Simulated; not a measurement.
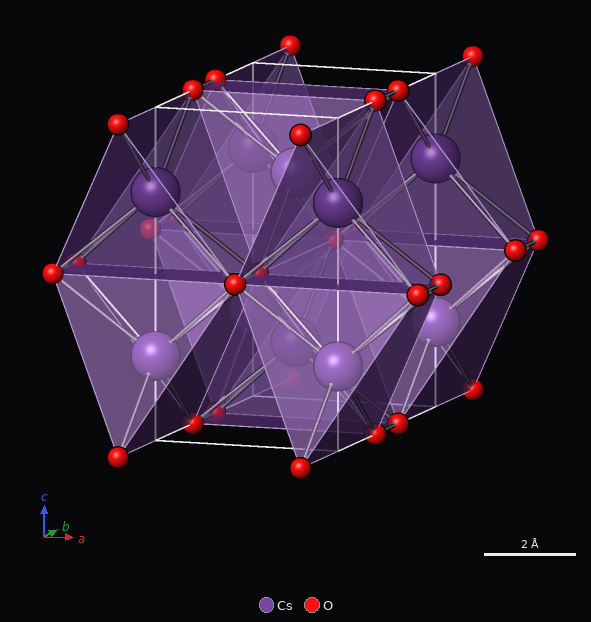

The structure as given in the input (polyhedral view of the cell 2 times as large as that of the calculation, set on its symmetry axes, seen slightly off an axis; polyhedra are completed across the faces of the cell).

**Single-point calculation, with input and output: CsO**

The run: single-point calculation of CsO (Immm, 4 atoms in the cell). Method and program: DFT, PBEsol, all-electron LAPW, scalar-relativistic, no spin polarisation.

It belongs to a series of runs on one base structure; here: reactant 1, LAPW.

### Input file
```yaml
crystal:
  lattice:
    - [-2.1356939207, 3.182496504, 3.7196277024]
    - [2.1356939207, -3.182496504, 3.7196277024]
    - [2.1356939207, 3.182496504, -3.7196277024]
  atoms:
    - { symbol: Cs, position: [0.7452809692, 0.7452809692, 0.0] }
    - { symbol: Cs, position: [0.2547190308, 0.2547190308, 0.0] }
    - { symbol: O, position: [0.6164528875, 0.0, 0.6164528875] }
    - { symbol: O, position: [0.3835471125, 0.0, 0.3835471125] }
kpoints:
  mp_grid: { grid: [7, 7, 7] }
scf:
  occupations: { method: fermi_dirac, width: 0.02 }
hamiltonian:
  xc: pbesol
  pseudopotentials: { kind: all_electron, lapw: { basis_error: 0.0005 } }
output:
  forces: true
  stress: true
  eigenvalues: true
```

Command:
```bash
dft run input.yaml --threads 2 --pin off --max-ram 5120MiB --backend cpu --events-out ev --progress --plain --runs-dir out
```

### Output
```
LAPW: plane waves up to 13.123 Å⁻¹, error target 5.0e-4 eV per atom; small_component_spin mean_spin; O in spheres of 0.741 Å, 8 of its electrons in bands, Dirac shells []; Cs in spheres of 0.965 Å, 43 of its electrons in bands, Dirac shells [] (how accurate: hamiltonian.pseudopotentials.lapw.basis_error, Limitations)
Engine: dft, x86_64-unknown-linux-gnu
Pseudopotentials: kind: all_electron
Pseudopotential: Cs, LAPW, valence charge 43, lapw/all_electron/scalar/gaussian/Cs, Koelling and Harmon's equation, gaussian nucleus
Pseudopotential: O, LAPW, valence charge 8, lapw/all_electron/scalar/gaussian/O, Koelling and Harmon's equation, gaussian nucleus
Functional definition: PBEsol
  exchange = pbesol_x
  correlation = pbesol_c
Crystal: 4 atoms, lattice volume = 101.127 Å³
Basis set: ecut = 656.1075541199995 eV, 3823 PW (Γ), FFT grids on a1, a2+a3, a3, exchange–correlation at level 2
Bands: 62, of which v1, the nominal top of the filled ones, is band 51 counted from 1 (50 counted from 0)
Symmetry: 8 space group operations
Space group: Immm (ITA 71), of the structure as read, at distance tolerance 4.7e-5 Å
k-points: 64 of 343
Non-local potential: Cs, projectors of the file, none
Non-local potential: O, projectors of the file, none
Initial density: superposition of atomic densities (chi_scale 0.1, normalization cell, long waves kept (reshape's long-wave potential 0.01 eV rms))
Initial wavefunctions: plane waves of lowest kinetic energy (no species holds an atomic orbital)
Functional: x = pbesol(κ = 0.804, μ = 0.12345679012345678), c = pbesol(β = 0.046)
iter 1 solved again at ethr=8.13e-3 eV; its pass at ethr=1.00e-1 eV (dr2=8.29e0 eV) is discarded
SCF iter   1: F=—  HF=-427687.576849 eV  |F-HF|=—  |Δ(HF+E_count)|=         —  Δρ=7.31e-2  dr2=8.29e0  ethr=8.13e-3  ⟨swp⟩=2.0  Hψ=24939  notcnv=0
preconditioner: auto → Resta (q_TF=auto, 2.732 Å⁻¹)  ε∞=2.5  [insulator: Δε(μ)=4.240 eV  Ē_g=16.360 eV  σ=0.020 eV  W_gap=1.00  n_scr=40 (ndim 8)  ℏωp=20.2 eV  f_vac=0.240  D(μ)=0.00/eV (n_scr^D=0)  ε∞_Penn≈2.5]
iter 2 solved again at ethr=6.23e-4 eV; its pass at ethr=8.13e-3 eV (dr2=6.36e-1 eV) is discarded
SCF iter   2: F=—  HF=-427684.438386 eV  |F-HF|=—  |Δ(HF+E_count)|=    3.14e0  Δρ=2.46e-2  dr2=6.36e-1  ethr=6.23e-4  ⟨swp⟩=2.0  Hψ=20088  notcnv=0
SCF iter   3: F=—  HF=-427684.187189 eV  |F-HF|=—  |Δ(HF+E_count)|=   2.51e-1  Δρ=1.40e-2  dr2=3.77e-1  ethr=6.23e-4  ⟨swp⟩=3.0  Hψ=11059  notcnv=0
SCF iter   4: F=—  HF=-427684.086713 eV  |F-HF|=—  |Δ(HF+E_count)|=         —  Δρ=5.37e-3  dr2=2.71e-2  ethr=3.69e-4  ⟨swp⟩=3.2  Hψ=12203  notcnv=0  defer=1
the basis was enlarged: its passes take 2.7 MiB over the memory plan, 2 of 2 planned eigensolver slots
SCF iter   5: F=—  HF=-427684.086594 eV  |F-HF|=—  |Δ(HF+E_count)|=   1.19e-4  Δρ=1.08e-3  dr2=2.61e-3  ethr=2.66e-5  ⟨swp⟩=3.0  Hψ=11949  notcnv=0  defer=1
SCF iter   6: F=—  HF=-427684.089149 eV  |F-HF|=—  |Δ(HF+E_count)|=   2.55e-3  Δρ=4.72e-4  dr2=4.08e-4  ethr=2.56e-6  ⟨swp⟩=3.0  Hψ=11988  notcnv=0
SCF iter   7: F=—  HF=-427684.089421 eV  |F-HF|=—  |Δ(HF+E_count)|=   2.72e-4  Δρ=9.66e-5  dr2=2.13e-5  ethr=4.00e-7  ⟨swp⟩=3.0  Hψ=11860  notcnv=0
SCF iter   8: F=—  HF=-427684.089447 eV  |F-HF|=—  |Δ(HF+E_count)|=   2.62e-5  Δρ=6.88e-5  dr2=8.27e-6  ethr=2.09e-8  ⟨swp⟩=3.0  Hψ=11414  notcnv=0
SCF iter   9: F=—  HF=-427684.089452 eV  |F-HF|=—  |Δ(HF+E_count)|=   4.70e-6  Δρ=1.58e-5  dr2=4.64e-7  ethr=8.10e-9  ⟨swp⟩=3.0  Hψ=11224  notcnv=0
SCF iter  10: F=-427684.089452 eV  HF=-427684.089452 eV  |F-HF|=1.14e-8  |Δ(HF+E_count)|=   1.66e-7  Δρ=4.59e-6  dr2=3.16e-8  ethr=4.55e-10  ⟨swp⟩=3.0  Hψ=11088  notcnv=0
SCF 1 converged in 10 iterations: F = -427684.089452 eV  dr2 = 3.16e-8
```

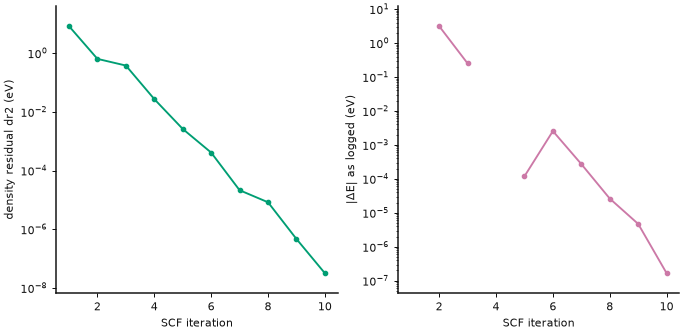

Convergence of the self-consistent field: density residual dr2 and size of the energy change against the SCF iteration. The residual falls at every step.

```
SCF converged after 10 iterations
Free energy (F): -427684.089452 eV
Harris-Foulkes:  -427684.089452 eV  (|F-HF|=1.14e-8)
Internal energy: -427684.089452 eV  (E = F + TS)
E sigma→0 (E₀):  -427684.089452 eV
Fermi energy:    10.400156 eV
--- Per-component energies (eV) ---
  E_band       = -31189.138929
  E_kinetic    = 454359.763455
  E_xc         = -10762.657455
  E_electrostatic = -871281.195451  (all electrons and nuclei)
  E_smearing   = -0.000000  (= −TS)
  E_closure    = 0.000000  (closes the sum)
  E_atoms      = -427667.402260  (free atoms, spherical and without spin; not in F)
  Σ components = -427684.089452   (vs F -427684.089452, Δ=0.00e0)
  Basis errors (estimates in eV, not in F): energy 2.8e-4 per atom: plane waves 2.7e-4 (1.7e-4 summed), levels above the bands 2.0e-144, relativity 7.0e-8, radial functions 1.7e-5, core shells 4.4e-8; eigenvalues (radial functions only) 3.8e-6; not estimated: angular momenta, meshes, grids; target (lapw.basis_error) 5.0e-4; muffin-tin radii O 0.741 Å, Cs 0.965 Å
--- Forces (eV/Å), atoms counted from 1 ---
  atom   1  Cs     0.00000000     0.00000000     0.00197825
  atom   2  Cs     0.00000000    -0.00000000    -0.00197825
  atom   3  O      0.00000000     0.01260567     0.00000000
  atom   4  O      0.00000000    -0.01260567    -0.00000000
  max |Σ_I F_I| component: 0.00e0 eV/Å
--- Stress (GPa, compression-positive) ---
        0.004887      -0.000000       0.000000
       -0.000000       0.005696       0.000000
        0.000000       0.000000       0.001226
  P = ⅓ Tr σ = 0.0039 GPa (0.039 kbar)
--- Band table (eV; the first three rows and the last of 64) ---
  k-point 0: bands = ["-965.4083", "-965.4083", "-965.4068", "-965.4068", "-965.4050", "-965.4050", "-692.9599", "-692.9599", "-692.9587", "-692.9587", "-692.9574", "-692.9574", "-692.9569", "-692.9569", "-692.9567", "-692.9567", "-494.8111", "-494.8110", "-205.2215", "-205.2215", "-145.8519", "-145.8519", "-145.8484", "-145.8484", "-145.8446", "-145.8446", "-59.5191", "-59.5184", "-59.5136", "-59.5135", "-59.5113", "-59.5111", "-59.5107", "-59.5106", "-59.5098", "-59.5093", "-12.7920", "-11.9934", "-10.8684", "-4.8497", "0.0499", "0.2663", "1.0033", "1.1686", "1.3239", "1.6646", "3.9946", "5.4572", "5.5103", "8.7274", "9.5254", "11.3824", "11.6629", "12.3174", "13.7075", "14.7018", "15.2077", "15.7324", "16.2163", "18.7119", "19.0200", "19.4077"]
  k-point 1: bands = ["-965.4083", "-965.4083", "-965.4068", "-965.4068", "-965.4050", "-965.4050", "-692.9599", "-692.9599", "-692.9587", "-692.9587", "-692.9574", "-692.9574", "-692.9569", "-692.9569", "-692.9567", "-692.9567", "-494.8111", "-494.8110", "-205.2215", "-205.2215", "-145.8519", "-145.8519", "-145.8484", "-145.8484", "-145.8446", "-145.8446", "-59.5191", "-59.5184", "-59.5136", "-59.5135", "-59.5113", "-59.5111", "-59.5107", "-59.5106", "-59.5097", "-59.5094", "-12.7189", "-12.0121", "-10.9258", "-4.8480", "0.1588", "0.1734", "0.8657", "1.0781", "1.4299", "1.4835", "4.0220", "5.4904", "5.6539", "8.7375", "9.4069", "11.5468", "12.2601", "12.6399", "13.9992", "14.3943", "15.0408", "15.4662", "16.4335", "17.5795", "18.5240", "19.0682"]
  k-point 2: bands = ["-965.4083", "-965.4083", "-965.4068", "-965.4068", "-965.4050", "-965.4050", "-692.9599", "-692.9599", "-692.9587", "-692.9587", "-692.9574", "-692.9574", "-692.9569", "-692.9569", "-692.9567", "-692.9567", "-494.8111", "-494.8110", "-205.2215", "-205.2215", "-145.8519", "-145.8519", "-145.8484", "-145.8484", "-145.8446", "-145.8446", "-59.5191", "-59.5184", "-59.5136", "-59.5135", "-59.5113", "-59.5111", "-59.5106", "-59.5106", "-59.5096", "-59.5095", "-12.5307", "-12.0533", "-11.0788", "-4.8447", "-0.0295", "0.1310", "0.5841", "1.0445", "1.3875", "1.6075", "4.0768", "5.6278", "5.8743", "8.7568", "9.0754", "11.9706", "12.7425", "13.3898", "13.7358", "14.7165", "15.5349", "15.5852", "15.7205", "17.3128", "17.9409", "19.0112"]
  k-point 63: bands = ["-965.4083", "-965.4083", "-965.4068", "-965.4068", "-965.4050", "-965.4050", "-692.9599", "-692.9599", "-692.9587", "-692.9587", "-692.9574", "-692.9574", "-692.9569", "-692.9569", "-692.9567", "-692.9567", "-494.8111", "-494.8110", "-205.2215", "-205.2215", "-145.8519", "-145.8519", "-145.8484", "-145.8484", "-145.8446", "-145.8446", "-59.5190", "-59.5185", "-59.5136", "-59.5135", "-59.5112", "-59.5112", "-59.5106", "-59.5106", "-59.5098", "-59.5094", "-12.3219", "-12.2696", "-11.1289", "-4.9917", "-0.1446", "0.3284", "0.5657", "1.3431", "1.7741", "1.8161", "4.1670", "5.4820", "5.8021", "8.8143", "8.9771", "11.8076", "13.3057", "13.4348", "13.5058", "14.2998", "15.4172", "15.9064", "16.6623", "16.7578", "17.6180", "17.7449"]
```

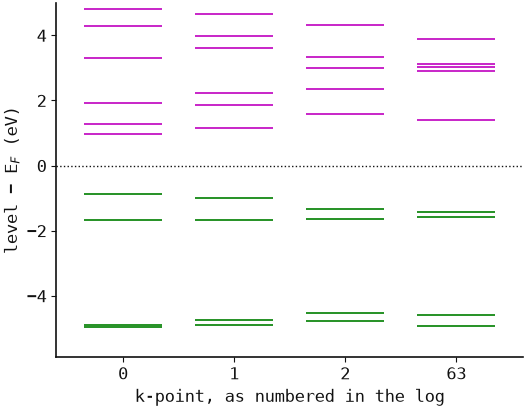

Kohn–Sham levels near the Fermi level (dotted) at the few k-points that the log prints; levels within 0.02 eV of each other stand side by side. Among these points the highest filled and lowest empty levels are 1.86 eV apart; the gap on the full mesh, 1.76 eV, has an edge at a point that isn't printed.

### Summary

- outcome: converged
- space group (tolerance 0.01 Å): Immm (71)
- electrons in bands (core shells apart): 102
- free energy: −427684.0895 eV
- Fermi energy: 10.400 eV
- gap on the k-point mesh: 1.76 eV
- pressure: 0.00 GPa
- largest force (length of the vector): 0.013 eV/Å
- hardware: 2 threads of Intel Xeon @ 2.50GHz (Skylake/Cascade Lake), 64 GiB of memory available, shared host
- wall time: 2.8 min (CPU time 5.5 min)
- peak memory: 1.7 GiB
